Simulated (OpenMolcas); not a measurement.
## Single-point calculation of C3H9As (part 1 of 3)

- system: C3H9As, SMILES C[As](C)C
- method: CASSCF/ANO-R1, sfX2C (OpenMolcas 26.06)

The geometry comes from this level: PBE0-D4/def2-TZVP.

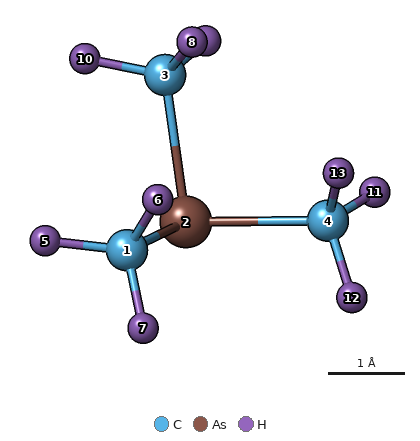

Figure 1. The structure as given in the input (ball-and-stick view, seen at a tilt; atoms are numbered from 1 in the order of the input).

## Input
```
* C3H9As CASSCF

&GATEWAY
  COORD=coord.xyz
  BASIS=ANO-R0
  GROUP=NoSym

&SEWARD

&RASSCF
  FILEORB=$CurrDir/step1.LocOrb
  ALTER=2
  1 21 30
  1 31 33
  SPIN=1
  NACTEL=2 0 0
  INACTIVE=29
  RAS2=2
  ORBLISTING=Nothing
>>> COPY $Project.RunFile RUNFIL1
>>> COPY $Project.RasOrb INPORB

&GATEWAY
  COORD=coord.xyz
  BASIS=ANO-R1
  GROUP=NoSym
  RICD

&SEWARD
>>> COPY $Project.RunFile RUNFIL2

&EXPBAS

&RASSCF
  FILEORB=$Project.ExpOrb
  SPIN=1
  NACTEL=2 0 0
  INACTIVE=29
  RAS2=2
  ORBLISTING=Nothing
  ORBAPPEAR=Compact
```

## File coord.xyz
```
13

C     -0.578820     1.430200    -0.712790
As     0.598620    -0.138390    -0.831370
C      1.408560     0.036190     0.950320
C     -0.748800    -1.485090    -0.349960
H      0.022340     2.338700    -0.772010
H     -1.142220     1.430610     0.222580
H     -1.274840     1.424070    -1.552920
H      0.645290     0.175720     1.718620
H      1.985860    -0.862000     1.174550
H      2.087030     0.890550     0.956780
H     -0.256340    -2.442970    -0.176020
H     -1.450900    -1.605410    -1.176320
H     -1.295780    -1.192150     0.548560
```

Hardware: 1 thread of Arm Neoverse V1, 24 GiB of memory available, shared host.

Run as:
```bash
export MOLCAS_MEM=1860
pymolcas step2.inp > step2.log
```

## The program's output
```
--- Start Module: gateway ---

                                              &GATEWAY

                       available to each process: 1.9 GB of memory, 1 thread

++    Symmetry information:
      ---------------------

                    Character Table for C1

                             E
                    a        1  x, y, xy, Rz, z, xz, Ry, yz, Rx, I
--

++    Basis set information:
      ----------------------

      Basis set label: C.ANO-R...2S1P.

      Electronic valence basis set:
      ------------------
      Associated Effective Charge   6.000000 au
      Associated Actual Charge      6.000000 au
      Nuclear Model: Finite nucleus - Gaussian distribution
        Gaussian exponent, Xi/bohr**(-2):  6.80775E+08

      Shell  nPrim  nBasis  Cartesian Spherical Contaminant
         s      12       2        X
         p       7       1        X

      Basis set label: AS.ANO-R...4S3P1D.

      Electronic valence basis set:
      ------------------
      Associated Effective Charge  33.000000 au
      Associated Actual Charge     33.000000 au
      Nuclear Model: Finite nucleus - Gaussian distribution
        Gaussian exponent, Xi/bohr**(-2):  2.50420E+08

      Shell  nPrim  nBasis  Cartesian Spherical Contaminant
         s      21       4        X
         p      15       3        X
         d       9       1                 X

      Basis set label: C.ANO-R...2S1P.

      Electronic valence basis set:
      ------------------
      Associated Effective Charge   6.000000 au
      Associated Actual Charge      6.000000 au
      Nuclear Model: Finite nucleus - Gaussian distribution
        Gaussian exponent, Xi/bohr**(-2):  6.80775E+08

      Shell  nPrim  nBasis  Cartesian Spherical Contaminant
         s      12       2        X
         p       7       1        X

      Basis set label: H.ANO-R...1S.

      Electronic valence basis set:
      ------------------
      Associated Effective Charge   1.000000 au
      Associated Actual Charge      1.000000 au
      Nuclear Model: Finite nucleus - Gaussian distribution
        Gaussian exponent, Xi/bohr**(-2):  2.12482E+09

      Shell  nPrim  nBasis  Cartesian Spherical Contaminant
         s       7       1        X
--

++    Molecular structure info:
      -------------------------

                    ************************************************
                    **** Cartesian Coordinates / bohr, angstrom ****
                    ************************************************

     Center  Label                x              y              z                     x              y              z
        1      C1              -1.093811       2.702686      -1.346978             -0.578820       1.430200      -0.712790
        2      AS2              1.131228      -0.261519      -1.571062              0.598620      -0.138390      -0.831370
        3      C3               2.661793       0.068389       1.795845              1.408560       0.036190       0.950320
        4      C4              -1.415027      -2.806413      -0.661329             -0.748800      -1.485090      -0.349960
        5      H5               0.042216       4.419502      -1.458887              0.022340       2.338700      -0.772010
        6      H6              -2.158483       2.703461       0.420615             -1.142220       1.430610       0.222580
        7      H7              -2.409098       2.691102      -2.934593             -1.274840       1.424070      -1.552920
        8      H8               1.219421       0.332063       3.247721              0.645290       0.175720       1.718620
        9      H9               3.752732      -1.628944       2.219578              1.985860      -0.862000       1.174550
       10      H10              3.943915       1.682896       1.808052              2.087030       0.890550       0.956780
       11      H11             -0.484412      -4.616544      -0.332630             -0.256340      -2.442970      -0.176020
       12      H12             -2.741804      -3.033785      -2.222923             -1.450900      -1.605410      -1.176320
       13      H13             -2.448669      -2.252837       1.036628             -1.295780      -1.192150       0.548560

                    ***************************************
                    *    InterNuclear Distances / bohr    *
                    ***************************************

               1 C1            2 AS2           3 C3            4 C4            5 H5            6 H6
    1 C1       0.000000
    2 AS2      3.713156        0.000000
    3 C3       5.560703        3.713156        0.000000
    4 C4       5.560888        3.713154        5.560814        0.000000
    5 H5       2.061684        4.807337        6.032217        7.414413        0.000000
    6 H6       2.063471        4.855933        5.663031        5.664102        3.364581        0.000000
    7 H7       2.061708        4.807401        7.414149        6.031467        3.342756        3.364578
    8 H8       5.664112        4.856005        2.063469        5.663128        6.343906        5.002629
    9 H9       7.414332        4.807398        2.061707        6.032560        7.992667        7.546420
   10 H10      6.030993        4.807324        2.061703        7.414175        5.777990        6.340804
   11 H11      7.414270        4.807312        6.031385        2.061713        9.121181        7.546679
   12 H12      6.032434        4.807365        7.414366        2.061701        7.992873        6.343859
   13 H13      5.663429        4.856033        5.664038        2.063473        7.546670        5.002856

               7 H7            8 H8            9 H9           10 H10          11 H11          12 H12
    7 H7       0.000000
    8 H8       7.546671        0.000000
    9 H9       9.121208        3.364563        0.000000
   10 H10      7.991868        3.364560        3.342781        0.000000
   11 H11      7.992267        6.341188        5.778660        7.992218        0.000000
   12 H12      5.778538        7.546402        7.993020        9.121111        3.342776        0.000000
   13 H13      6.341506        5.002552        6.343972        7.546537        3.364563        3.364592

              13 H13
   13 H13      0.000000

                    *******************************************
                    *    InterNuclear Distances / angstrom    *
                    *******************************************

               1 C1            2 AS2           3 C3            4 C4            5 H5            6 H6
    1 C1       0.000000
    2 AS2      1.964917        0.000000
    3 C3       2.942597        1.964917        0.000000
    4 C4       2.942695        1.964917        2.942656        0.000000
    5 H5       1.090996        2.543933        3.192112        3.923538        0.000000
    6 H6       1.091942        2.569649        2.996747        2.997313        1.780460        0.000000
    7 H7       1.091009        2.543967        3.923399        3.191715        1.768911        1.780458
    8 H8       2.997319        2.569687        1.091941        2.996798        3.357050        2.647277
    9 H9       3.923495        2.543966        1.091009        3.192293        4.229537        3.993394
   10 H10      3.191464        2.543927        1.091006        3.923413        3.057580        3.355409
   11 H11      3.923463        2.543920        3.191672        1.091011        4.826721        3.993531
   12 H12      3.192227        2.543948        3.923514        1.091005        4.229646        3.357026
   13 H13      2.996958        2.569702        2.997280        1.091943        3.993526        2.647398

               7 H7            8 H8            9 H9           10 H10          11 H11          12 H12
    7 H7       0.000000
    8 H8       3.993526        0.000000
    9 H9       4.826735        1.780450        0.000000
   10 H10      4.229114        1.780448        1.768924        0.000000
   11 H11      4.229326        3.355612        3.057935        4.229300        0.000000
   12 H12      3.057871        3.993384        4.229724        4.826684        1.768921        0.000000
   13 H13      3.355781        2.647237        3.357086        3.993455        1.780450        1.780465

              13 H13
   13 H13      0.000000

                    **************************************
                    *    Valence Bond Angles / degree    *
                    **************************************
                          Atom centers                 Phi
                      5 H5       1 C1       6 H6       109.30
                      5 H5       1 C1       7 H7       108.33
                      6 H6       1 C1       7 H7       109.30
                      8 H8       3 C3       9 H9       109.30
                      8 H8       3 C3      10 H10      109.30
                      9 H9       3 C3      10 H10      108.33
                     11 H11      4 C4      12 H12      108.33
                     11 H11      4 C4      13 H13      109.30
                     12 H12      4 C4      13 H13      109.30
--

            Nuclear Potential Energy            290.95238060 au

--- Stop Module: gateway /rc=_RC_ALL_IS_WELL_ ---

--- Start Module: seward ---

                                              &SEWARD

                       available to each process: 1.9 GB of memory, 1 thread

               SEWARD will generate:
                  Multipole Moment integrals up to order  2
                  Kinetic Energy integrals
                  Nuclear Attraction integrals (finite nuclei - Gaussian type)
                  One-Electron Hamiltonian integrals
                  Velocity integrals
                  Relativistic X2C integrals
                  Orbital angular momentum around (  0.7108  -0.1643  -0.9872 )
                  Velocity quadrupole around (  0.7108  -0.1643  -0.9872 )
                  Atomic mean-field integrals
                  Two-Electron Repulsion integrals

                   Integrals are discarded if absolute value <: 1.00E-14
                   Integral cutoff threshold is set to       <: 1.00E-16

            Nuclear Potential Energy            290.95238060 au

      Basis set specifications :
      Symmetry species         a
      Basis functions           42

--- Stop Module: seward /rc=_RC_ALL_IS_WELL_ ---
--- Module seward spent 3 seconds ---

--- Start Module: rasscf ---

                                              &RASSCF

                       available to each process: 1.9 GB of memory, 1 thread

      Header of the ONEINT file:
      --------------------------

      OrdInt status: non-squared

      Cartesian coordinates in angstrom:
      -----------------------------------------------------
      No.  Label        X            Y            Z
      -----------------------------------------------------
       1   C1        -0.57882000   1.43020000  -0.71279000
       2   AS2        0.59862000  -0.13839000  -0.83137000
       3   C3         1.40856000   0.03619000   0.95032000
       4   C4        -0.74880000  -1.48509000  -0.34996000
       5   H5         0.02234000   2.33870000  -0.77201000
       6   H6        -1.14222000   1.43061000   0.22258000
       7   H7        -1.27484000   1.42407000  -1.55292000
       8   H8         0.64529000   0.17572000   1.71862000
       9   H9         1.98586000  -0.86200000   1.17455000
      10   H10        2.08703000   0.89055000   0.95678000
      11   H11       -0.25634000  -2.44297000  -0.17602000
      12   H12       -1.45090000  -1.60541000  -1.17632000
      13   H13       -1.29578000  -1.19215000   0.54856000
      -----------------------------------------------------
      Nuclear repulsion energy =  290.95238060

++    Wave function specifications:
      -----------------------------

      Number of closed shell electrons          58
      Number of electrons in active shells       2
      Max number of holes in RAS1 space          0
      Max nr of electrons in RAS3 space          0
      Number of inactive orbitals               29
      Number of active orbitals                  2
      Number of secondary orbitals              11
      Spin quantum number                      0.0
      State symmetry                             1
--

++    Orbital specifications:
      -----------------------

      Symmetry species                           1
                                                 a
      Frozen orbitals                            0
      Inactive orbitals                         29
      Active orbitals                            2
      RAS1 orbitals                              0
      RAS2 orbitals                              2
      RAS3 orbitals                              0
      Secondary orbitals                        11
      Deleted orbitals                           0
      Number of basis functions                 42
--

++    CI expansion specifications:
      ----------------------------

      Number of CSFs                             3
      Number of spin combinations                3
      Number of determinants                     4
      Number of root(s) required                 1
      Root chosen for geometry opt.              1
      CI root used                               1

      highest root included in the CI            1
      max. size of the explicit Hamiltonian      3
--

++    Optimization specifications:
      ----------------------------

      RASSCF algorithm: Conventional
      Maximum number of macro iterations       200
      Maximum number of SX iterations          100
      Threshold for RASSCF energy            1.000E-08
      Threshold for max MO rotation          1.000E-01
      Threshold for max BLB element          1.000E-04
      Level shift parameter                  5.000E-01
      Make Quasi-Newton update
--

      The MO-coefficients are taken from the file:
      step1.LocOrb
      Title:Localised orbitals

      Total molecular charge    0.00

      Molecular orbitals exchanged:
        In symmetry  1 :  21  30
        In symmetry  1 :  31  33

      ************************************************************************************************************************
      *                                            Wave function control section                                             *
      ************************************************************************************************************************

                                         RASSCF iterations: Energy and convergence statistics
                                         ----------------------------------------------------
```

Run time: the OpenMolcas run behind this (13 atoms in its input) took 26 s on one thread of Arm Neoverse V1. The machine was shared with other jobs.
